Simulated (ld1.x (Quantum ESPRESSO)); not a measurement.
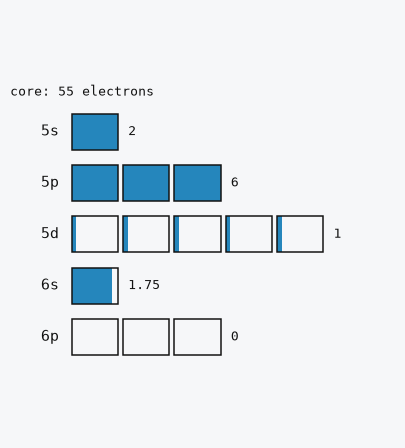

The valence shells of the reference configuration: a box for each of the 2l + 1 orbitals, shaded by the share of the shell that is filled, with the electron count at the right.

**Pseudopotential generation: Dy (part 1 of 2)**

System: dysprosium (Dy, Z = 66), core [Kr] 4d10 4f9, reference valence 5s2 5p6 5d1 6s1.75 6p0 (an ion of charge +0.25), valence charge 11.
Method: RRKJ potential, PBE, fully relativistic, made with ld1.x (Quantum ESPRESSO) 7.5.

The program's output:
```
     Program LD1 v.7.5
 classical turning point too close to mesh           4           3           3
 classical turning point too close to mesh           4           3          -4
     --------------------------- All-electron run ----------------------------

     Dy
     dirac relativistic calculation

     atomic number is 66.00
     dft =PBE   lsd =0 sic =0 latt =0  beta=0.20 tr2=1.0E-14
     Exchange-correlation= PBE
                           (   1   4   3   4   0   0   0)
     mesh =1265 r(mesh) = 100.51885 a.u. xmin = -7.00 dx = 0.01250
     1 Ry =  13.60569312 eV, c = 137.03599908

     n l j   nl                  e(Ry)          e(Ha)          e(eV)
     Spin orbit split results
     1 0 0.5 1S 1( 2.00)     -3940.3156     -1970.1578    -53610.7246
     2 0 0.5 2S 1( 2.00)      -656.3165      -328.1583     -8929.6415
     2 1 0.5 2P 1( 2.00)      -624.1562      -312.0781     -8492.0778
     2 1 1.5 2P 1( 4.00)      -565.3419      -282.6709     -7691.8678
     3 0 0.5 3S 1( 2.00)      -146.6271       -73.3136     -1994.9635
     3 1 0.5 3P 1( 2.00)      -132.6130       -66.3065     -1804.2911
     3 1 1.5 3P 1( 4.00)      -120.4002       -60.2001     -1638.1284
     4 0 0.5 4S 1( 2.00)       -29.5220       -14.7610      -401.6676
     4 1 0.5 4P 1( 2.00)       -23.9926       -11.9963      -326.4359
     4 1 1.5 4P 1( 4.00)       -21.2540       -10.6270      -289.1748
     3 2 1.5 3D 1( 4.00)       -96.3390       -48.1695     -1310.7588
     3 2 2.5 3D 1( 6.00)       -93.6731       -46.8365     -1274.4868
     5 0 0.5 5S 1( 2.00)        -3.9851        -1.9926       -54.2202
     5 1 0.5 5P 1( 2.00)        -2.4640        -1.2320       -33.5238
     5 1 1.5 5P 1( 4.00)        -2.0976        -1.0488       -28.5396
     4 2 1.5 4D 1( 4.00)       -12.1512        -6.0756      -165.3254
     4 2 2.5 4D 1( 6.00)       -11.6536        -5.8268      -158.5547
     4 3 2.5 4F 1( 3.86)        -0.8218        -0.4109       -11.1812
     4 3 3.5 4F 1( 5.14)        -0.7527        -0.3763       -10.2408
     5 2 1.5 5D 1( 0.40)        -0.2851        -0.1426        -3.8790
     5 2 2.5 5D 1( 0.60)        -0.2632        -0.1316        -3.5813
     6 0 0.5 6S 1( 1.75)        -0.4054        -0.2027        -5.5155
     6 1 0.5 6P 1( 0.00)        -0.1910        -0.0955        -2.5984
     6 1 1.5 6P 1( 0.00)        -0.1685        -0.0843        -2.2930
     Averaged results
     1 0     1S 1( 2.00)     -3940.3156     -1970.1578    -53610.7246
     2 0     2S 1( 2.00)      -656.3165      -328.1583     -8929.6415
     2 1     2P 1( 6.00)      -584.9466      -292.4733     -7958.6045
     3 0     3S 1( 2.00)      -146.6271       -73.3136     -1994.9635
     3 1     3P 1( 6.00)      -124.4711       -62.2356     -1693.5160
     4 0     4S 1( 2.00)       -29.5220       -14.7610      -401.6676
     4 1     4P 1( 6.00)       -22.1668       -11.0834      -301.5951
     3 2     3D 1(10.00)       -94.7394       -47.3697     -1288.9956
     5 0     5S 1( 2.00)        -3.9851        -1.9926       -54.2202
     5 1     5P 1( 6.00)        -2.2197        -1.1099       -30.2010
     4 2     4D 1(10.00)       -11.8526        -5.9263      -161.2630
     4 3     4F 1( 9.00)        -0.7823        -0.3912       -10.6438
     5 2     5D 1( 1.00)        -0.2720        -0.1360        -3.7004
     6 0     6S 1( 1.75)        -0.4054        -0.2027        -5.5155
     6 1     6P 1( 0.00)        -0.1760        -0.0880        -2.3948

     final scf error:  6.4E-15 reached in  30 iterations

     Etot =  -24336.061275 Ry,  -12168.030638 Ha, -331108.981531 eV

     Ekin =   26700.464132 Ry,   13350.232066 Ha,  363278.321228 eV
     Encl =  -59976.461302 Ry,  -29988.230651 Ha, -816021.327085 eV
     Eh   =    9468.032390 Ry,    4734.016195 Ha,  128819.143174 eV
     Exc  =    -528.096495 Ry,    -264.048247 Ha,   -7185.118848 eV

     normalization and overlap integrals

     s(1S/1S) =  1.000000  <r> =   0.0211  <r2> =    0.0006  r(max) =   0.0134
     s(2S/2S) =  1.000000  <r> =   0.0892  <r2> =    0.0095  r(max) =   0.0760
     s(2P/2P) =  1.000000  <r> =   0.0744  <r2> =    0.0068  r(max) =   0.0577
     s(2P/2P) =  1.000000  <r> =   0.0814  <r2> =    0.0081  r(max) =   0.0638
     s(3S/3S) =  1.000000  <r> =   0.2341  <r2> =    0.0628  r(max) =   0.2145
     s(3P/3P) =  1.000000  <r> =   0.2238  <r2> =    0.0583  r(max) =   0.2040
     s(3P/3P) =  1.000000  <r> =   0.2372  <r2> =    0.0652  r(max) =   0.2145
     s(4S/4S) =  1.000000  <r> =   0.5293  <r2> =    0.3164  r(max) =   0.4955
     s(4P/4P) =  1.000000  <r> =   0.5396  <r2> =    0.3316  r(max) =   0.4955
     s(4P/4P) =  1.000000  <r> =   0.5700  <r2> =    0.3697  r(max) =   0.5275
     s(3D/3D) =  1.000000  <r> =   0.2097  <r2> =    0.0517  r(max) =   0.1712
     s(3D/3D) =  1.000000  <r> =   0.2138  <r2> =    0.0537  r(max) =   0.1734
     s(5S/5S) =  1.000000  <r> =   1.2831  <r2> =    1.8531  r(max) =   1.1449
     s(5P/5P) =  1.000000  <r> =   1.4396  <r2> =    2.3561  r(max) =   1.2496
     s(5P/5P) =  1.000000  <r> =   1.5405  <r2> =    2.7013  r(max) =   1.3302
     s(4D/4D) =  1.000000  <r> =   0.6014  <r2> =    0.4199  r(max) =   0.5275
     s(4D/4D) =  1.000000  <r> =   0.6121  <r2> =    0.4349  r(max) =   0.5408
     s(4F/4F) =  1.000000  <r> =   0.8104  <r2> =    0.8661  r(max) =   0.5341
     s(4F/4F) =  1.000000  <r> =   0.8241  <r2> =    0.8998  r(max) =   0.5341
     s(5D/5D) =  1.000000  <r> =   2.6944  <r2> =    8.9534  r(max) =   1.8877
     s(5D/5D) =  1.000000  <r> =   2.7986  <r2> =    9.6793  r(max) =   1.9355
     s(6S/6S) =  1.000000  <r> =   3.7995  <r2> =   16.3706  r(max) =   3.2718
     s(6P/6P) =  1.000000  <r> =   4.9871  <r2> =   28.4903  r(max) =   4.1489
     s(6P/6P) =  1.000000  <r> =   5.3237  <r2> =   32.4331  r(max) =   4.4165

     ------------------------ End of All-electron run ------------------------

     --------------------- Generating NC pseudopotential ---------------------

      Generating local pot.: lloc=0, matching radius rcloc =   1.2000

      Computing core charge for nlcc:

       r > 1.00 : true rho core
      Core charge pseudized with two Bessel functions
      Integrated core pseudo-charge :  26.20

     Fully relativistic calculation: |psi|^2

     Wfc 5P LC norm =  0.99976946 SC norm =  0.00023054 missing  0.00000000

     Wfc 5P LC norm =  0.99979747 SC norm =  0.00020251 missing  0.00000002

     Wfc 5D LC norm =  0.99992988 SC norm =  0.00007011 missing  0.00000001

     Wfc 5D LC norm =  0.99993492 SC norm =  0.00006358 missing  0.00000150

      Wfc   5P  rcut= 2.249  Estimated cut-off energy=       36.44 Ry
      This function has    0 nodes for 0 < r <    2.249

      Wfc   5P  rcut= 2.249  Estimated cut-off energy=       36.19 Ry
      This function has    0 nodes for 0 < r <    2.249

      Wfc   5D  rcut= 3.527  Estimated cut-off energy=       18.88 Ry
      This function has    0 nodes for 0 < r <    3.527

      Wfc   5D  rcut= 3.527  Estimated cut-off energy=       18.85 Ry
      This function has    0 nodes for 0 < r <    3.527

     ------------------- End of pseudopotential generation -------------------

 classical turning point too close to mesh           4           3           3
 classical turning point too close to mesh           4           3          -4
     --------------------------- All-electron run ----------------------------

     Dy
     dirac relativistic calculation

     atomic number is 66.00
     dft =PBE   lsd =0 sic =0 latt =0  beta=0.20 tr2=1.0E-14
     Exchange-correlation= PBE
                           (   1   4   3   4   0   0   0)
     mesh =1265 r(mesh) = 100.51885 a.u. xmin = -7.00 dx = 0.01250
     1 Ry =  13.60569312 eV, c = 137.03599908

     n l j   nl                  e(Ry)          e(Ha)          e(eV)
     Spin orbit split results
     1 0 0.5 1S 1( 2.00)     -3940.3156     -1970.1578    -53610.7246
     2 0 0.5 2S 1( 2.00)      -656.3165      -328.1583     -8929.6415
     2 1 0.5 2P 1( 2.00)      -624.1562      -312.0781     -8492.0778
     2 1 1.5 2P 1( 4.00)      -565.3419      -282.6709     -7691.8678
     3 0 0.5 3S 1( 2.00)      -146.6271       -73.3136     -1994.9635
     3 1 0.5 3P 1( 2.00)      -132.6130       -66.3065     -1804.2911
     3 1 1.5 3P 1( 4.00)      -120.4002       -60.2001     -1638.1284
     4 0 0.5 4S 1( 2.00)       -29.5220       -14.7610      -401.6676
     4 1 0.5 4P 1( 2.00)       -23.9926       -11.9963      -326.4359
     4 1 1.5 4P 1( 4.00)       -21.2540       -10.6270      -289.1748
     3 2 1.5 3D 1( 4.00)       -96.3390       -48.1695     -1310.7588
     3 2 2.5 3D 1( 6.00)       -93.6731       -46.8365     -1274.4868
     5 0 0.5 5S 1( 2.00)        -3.9851        -1.9926       -54.2202
     5 1 0.5 5P 1( 2.00)        -2.4640        -1.2320       -33.5238
     5 1 1.5 5P 1( 4.00)        -2.0976        -1.0488       -28.5396
     4 2 1.5 4D 1( 4.00)       -12.1512        -6.0756      -165.3254
     4 2 2.5 4D 1( 6.00)       -11.6536        -5.8268      -158.5547
     4 3 2.5 4F 1( 3.86)        -0.8218        -0.4109       -11.1812
     4 3 3.5 4F 1( 5.14)        -0.7527        -0.3763       -10.2408
     5 2 1.5 5D 1( 0.40)        -0.2851        -0.1426        -3.8790
     5 2 2.5 5D 1( 0.60)        -0.2632        -0.1316        -3.5813
     6 0 0.5 6S 1( 1.75)        -0.4054        -0.2027        -5.5155
     6 1 0.5 6P 1( 0.00)        -0.1910        -0.0955        -2.5984
     6 1 1.5 6P 1( 0.00)        -0.1685        -0.0843        -2.2930
     Averaged results
     1 0     1S 1( 2.00)     -3940.3156     -1970.1578    -53610.7246
     2 0     2S 1( 2.00)      -656.3165      -328.1583     -8929.6415
     2 1     2P 1( 6.00)      -584.9466      -292.4733     -7958.6045
     3 0     3S 1( 2.00)      -146.6271       -73.3136     -1994.9635
     3 1     3P 1( 6.00)      -124.4711       -62.2356     -1693.5160
     4 0     4S 1( 2.00)       -29.5220       -14.7610      -401.6676
     4 1     4P 1( 6.00)       -22.1668       -11.0834      -301.5951
     3 2     3D 1(10.00)       -94.7394       -47.3697     -1288.9956
     5 0     5S 1( 2.00)        -3.9851        -1.9926       -54.2202
     5 1     5P 1( 6.00)        -2.2197        -1.1099       -30.2010
     4 2     4D 1(10.00)       -11.8526        -5.9263      -161.2630
     4 3     4F 1( 9.00)        -0.7823        -0.3912       -10.6438
     5 2     5D 1( 1.00)        -0.2720        -0.1360        -3.7004
     6 0     6S 1( 1.75)        -0.4054        -0.2027        -5.5155
     6 1     6P 1( 0.00)        -0.1760        -0.0880        -2.3948

     final scf error:  6.4E-15 reached in  30 iterations

     Etot =  -24336.061275 Ry,  -12168.030638 Ha, -331108.981531 eV

     Ekin =   26700.464132 Ry,   13350.232066 Ha,  363278.321228 eV
     Encl =  -59976.461302 Ry,  -29988.230651 Ha, -816021.327085 eV
     Eh   =    9468.032390 Ry,    4734.016195 Ha,  128819.143174 eV
     Exc  =    -528.096495 Ry,    -264.048247 Ha,   -7185.118848 eV

     normalization and overlap integrals

     s(1S/1S) =  1.000000  <r> =   0.0211  <r2> =    0.0006  r(max) =   0.0134
     s(2S/2S) =  1.000000  <r> =   0.0892  <r2> =    0.0095  r(max) =   0.0760
     s(2P/2P) =  1.000000  <r> =   0.0744  <r2> =    0.0068  r(max) =   0.0577
     s(2P/2P) =  1.000000  <r> =   0.0814  <r2> =    0.0081  r(max) =   0.0638
     s(3S/3S) =  1.000000  <r> =   0.2341  <r2> =    0.0628  r(max) =   0.2145
     s(3P/3P) =  1.000000  <r> =   0.2238  <r2> =    0.0583  r(max) =   0.2040
     s(3P/3P) =  1.000000  <r> =   0.2372  <r2> =    0.0652  r(max) =   0.2145
     s(4S/4S) =  1.000000  <r> =   0.5293  <r2> =    0.3164  r(max) =   0.4955
     s(4P/4P) =  1.000000  <r> =   0.5396  <r2> =    0.3316  r(max) =   0.4955
     s(4P/4P) =  1.000000  <r> =   0.5700  <r2> =    0.3697  r(max) =   0.5275
     s(3D/3D) =  1.000000  <r> =   0.2097  <r2> =    0.0517  r(max) =   0.1712
     s(3D/3D) =  1.000000  <r> =   0.2138  <r2> =    0.0537  r(max) =   0.1734
     s(5S/5S) =  1.000000  <r> =   1.2831  <r2> =    1.8531  r(max) =   1.1449
     s(5P/5P) =  1.000000  <r> =   1.4396  <r2> =    2.3561  r(max) =   1.2496
     s(5P/5P) =  1.000000  <r> =   1.5405  <r2> =    2.7013  r(max) =   1.3302
     s(4D/4D) =  1.000000  <r> =   0.6014  <r2> =    0.4199  r(max) =   0.5275
     s(4D/4D) =  1.000000  <r> =   0.6121  <r2> =    0.4349  r(max) =   0.5408
     s(4F/4F) =  1.000000  <r> =   0.8104  <r2> =    0.8661  r(max) =   0.5341
     s(4F/4F) =  1.000000  <r> =   0.8241  <r2> =    0.8998  r(max) =   0.5341
     s(5D/5D) =  1.000000  <r> =   2.6944  <r2> =    8.9534  r(max) =   1.8877
     s(5D/5D) =  1.000000  <r> =   2.7986  <r2> =    9.6793  r(max) =   1.9355
     s(6S/6S) =  1.000000  <r> =   3.7995  <r2> =   16.3706  r(max) =   3.2718
     s(6P/6P) =  1.000000  <r> =   4.9871  <r2> =   28.4903  r(max) =   4.1489
     s(6P/6P) =  1.000000  <r> =   5.3237  <r2> =   32.4331  r(max) =   4.4165

     ------------------------ End of All-electron run ------------------------

     Computing logarithmic derivative in   3.77770
     Computing logarithmic derivative in   3.77770
     Computing the partial wave expansion
       no projector for channel:   0
     R is outside the sphere for l=    1 j= 0.50
     R is outside the sphere for l=    1 j= 1.50
     R is outside the sphere for l=    2 j= 1.50
     R is outside the sphere for l=    2 j= 2.50

     ---------------------- Testing the pseudopotential ----------------------

     Dy
     dirac relativistic calculation

     atomic number is 66.00   valence charge is 11.00
     dft =PBE   lsd =0 sic =0 latt =0  beta=0.20 tr2=1.0E-14
     mesh =1265 r(mesh) = 100.51885 xmin = -7.00 dx = 0.01250

     n l  j  nl             e AE (Ry)       e PS (Ry)    De AE-PS (Ry)
     1 0 0.5 5S   1( 2.00)       -3.98511       -3.98517        0.00006
     2 1 0.5 5P   1( 2.00)       -2.46396       -2.46396       -0.00000
     2 1 1.5 5P   1( 4.00)       -2.09762       -2.09762        0.00000
     3 2 1.5 5D   1( 0.40)       -0.28510       -0.28510       -0.00000
     3 2 2.5 5D   1( 0.60)       -0.26322       -0.26322        0.00000
     2 0 0.5 6S   1( 1.75)       -0.40538       -0.40877        0.00339
     3 1 0.5 6P   1( 0.00)       -0.19098       -0.19130        0.00032
     3 1 1.5 6P   1( 0.00)       -0.16853       -0.17019        0.00166

     eps = 7.4E-16  iter = 12

     Etot =  -24336.061275 Ry,  -12168.030638 Ha, -331108.981531 eV
     Etotps =  -150.647281 Ry,     -75.323640 Ha,   -2049.660670 eV

     Ekin =      21.593623 Ry,      10.796811 Ha,     293.796205 eV
     Encl =    -142.027706 Ry,     -71.013853 Ha,   -1932.385387 eV
     Ehrt =      56.776176 Ry,      28.388088 Ha,     772.479232 eV
     Ecxc =     -87.215175 Ry,     -43.607587 Ha,   -1186.622903 eV
     (Ecc =     -73.260254 Ry,     -36.630127 Ha,    -996.756531 eV)
     Epseu=       0.225801 Ry,       0.112901 Ha,       3.072182 eV

     ---------------------- End of pseudopotential test ----------------------
```

Output of the test run (extracts):
```
     ---------------------- Testing the pseudopotential ----------------------

     Dy
     dirac relativistic calculation

     atomic number is 66.00   valence charge is 11.00
     dft =PBE   lsd =0 sic =0 latt =0  beta=0.20 tr2=1.0E-14
     mesh =1265 r(mesh) = 100.51885 xmin = -7.00 dx = 0.01250

     n l  j  nl             e AE (Ry)       e PS (Ry)    De AE-PS (Ry)
     1 0 0.5 5S   1( 2.00)       -3.98511       -3.98517        0.00006
     2 1 0.5 5P   1( 2.00)       -2.46396       -2.46396       -0.00000
     2 1 1.5 5P   1( 4.00)       -2.09762       -2.09762        0.00000
     3 2 1.5 5D   1( 0.40)       -0.28510       -0.28510        0.00000
     3 2 2.5 5D   1( 0.60)       -0.26322       -0.26322        0.00000
     2 0 0.5 6S   1( 1.75)       -0.40538       -0.40877        0.00339
     3 1 0.5 6P   1( 0.00)       -0.19098       -0.19130        0.00032
     3 1 1.5 6P   1( 0.00)       -0.16853       -0.17019        0.00166

     eps = 6.5E-15  iter = 23

     Etot =  -24336.061275 Ry,  -12168.030638 Ha, -331108.981532 eV
     Etotps =  -150.647280 Ry,     -75.323640 Ha,   -2049.660661 eV

     Ekin =      21.593623 Ry,      10.796812 Ha,     293.796209 eV
     Encl =    -142.027705 Ry,     -71.013853 Ha,   -1932.385375 eV
     Ehrt =      56.776176 Ry,      28.388088 Ha,     772.479223 eV
     Ecxc =     -87.215175 Ry,     -43.607587 Ha,   -1186.622901 eV
     (Ecc =     -73.260254 Ry,     -36.630127 Ha,    -996.756531 eV)
     Epseu=       0.225801 Ry,       0.112901 Ha,       3.072183 eV

     ---------------------- End of pseudopotential test ----------------------

     ---------------------- Testing the pseudopotential ----------------------

     Dy
     dirac relativistic calculation

     atomic number is 66.00   valence charge is 11.00
     dft =PBE   lsd =0 sic =0 latt =0  beta=0.20 tr2=1.0E-14
     mesh =1265 r(mesh) = 100.51885 xmin = -7.00 dx = 0.01250

     n l  j  nl             e AE (Ry)       e PS (Ry)    De AE-PS (Ry)
     1 0 0.5 5S   1( 2.00)       -3.87568       -3.87212       -0.00355
     2 1 0.5 5P   1( 2.00)       -2.35442       -2.35098       -0.00343
     2 1 1.5 5P   1( 4.00)       -1.98807       -1.98481       -0.00325
     3 2 1.5 5D   1( 0.40)       -0.18268       -0.17952       -0.00316
     3 2 2.5 5D   1( 0.60)       -0.16178       -0.15857       -0.00321
     2 0 0.5 6S   1( 2.00)       -0.31347       -0.31259       -0.00089
     3 1 0.5 6P   1( 0.00)       -0.11174       -0.10802       -0.00373
     3 1 1.5 6P   1( 0.00)       -0.09257       -0.09004       -0.00253

     eps = 4.9E-15  iter = 18

     Etot =  -24336.151054 Ry,  -12168.075527 Ha, -331110.203039 eV
     Etotps =  -150.737358 Ry,     -75.368679 Ha,   -2050.886239 eV
     dEtot_ae =      -0.089779 Ry
     dEtot_ps =      -0.090078 Ry,   Delta E=       0.000299 Ry

     Ekin =      21.613005 Ry,      10.806502 Ha,     294.059909 eV
     Encl =    -143.244295 Ry,     -71.622147 Ha,   -1948.937914 eV
     Ehrt =      57.979229 Ry,      28.989614 Ha,     788.847595 eV
     Ecxc =     -87.306648 Ry,     -43.653324 Ha,   -1187.867454 eV
     (Ecc =     -73.260254 Ry,     -36.630127 Ha,    -996.756531 eV)
     Epseu=       0.221350 Ry,       0.110675 Ha,       3.011625 eV

     ---------------------- End of pseudopotential test ----------------------

     ---------------------- Testing the pseudopotential ----------------------

     Dy
     dirac relativistic calculation

     atomic number is 66.00   valence charge is 11.00
     dft =PBE   lsd =0 sic =0 latt =0  beta=0.20 tr2=1.0E-14
     mesh =1265 r(mesh) = 100.51885 xmin = -7.00 dx = 0.01250

     n l  j  nl             e AE (Ry)       e PS (Ry)    De AE-PS (Ry)
     1 0 0.5 5S   1( 2.00)       -4.35013       -4.36295        0.01281  !
     2 1 0.5 5P   1( 2.00)       -2.82871       -2.84082        0.01211  !
     2 1 1.5 5P   1( 4.00)       -2.46196       -2.47344        0.01149  !
     3 2 1.5 5D   1( 0.40)       -0.62262       -0.63379        0.01116  !
     3 2 2.5 5D   1( 0.60)       -0.59782       -0.60919        0.01137  !
     2 0 0.5 6S   1( 1.00)       -0.70063       -0.72072        0.02009  !
     3 1 0.5 6P   1( 0.00)       -0.45007       -0.46757        0.01751  !
     3 1 1.5 6P   1( 0.00)       -0.41825       -0.43796        0.01971  !

     eps = 7.2E-15  iter = 13

     Etot =  -24335.648173 Ry,  -12167.824086 Ha, -331103.360988 eV
     Etotps =  -150.225698 Ry,     -75.112849 Ha,   -2043.924746 eV
     dEtot_ae =       0.413102 Ry
     dEtot_ps =       0.421582 Ry,   Delta E=      -0.008480 Ry

     Ekin =      21.453076 Ry,      10.726538 Ha,     291.883964 eV
     Encl =    -137.956122 Ry,     -68.978061 Ha,   -1876.988657 eV
     Ehrt =      52.944574 Ry,      26.472287 Ha,     720.347627 eV
     Ecxc =     -86.908010 Ry,     -43.454005 Ha,   -1182.443719 eV
     (Ecc =     -73.260254 Ry,     -36.630127 Ha,    -996.756531 eV)
     Epseu=       0.240784 Ry,       0.120392 Ha,       3.276039 eV

     ---------------------- End of pseudopotential test ----------------------
```

(Continued in part 2.) Outcome of the run: generated, with a ghost state.

Run time: the run behind this took 2.7 s on one thread (processor not recorded).
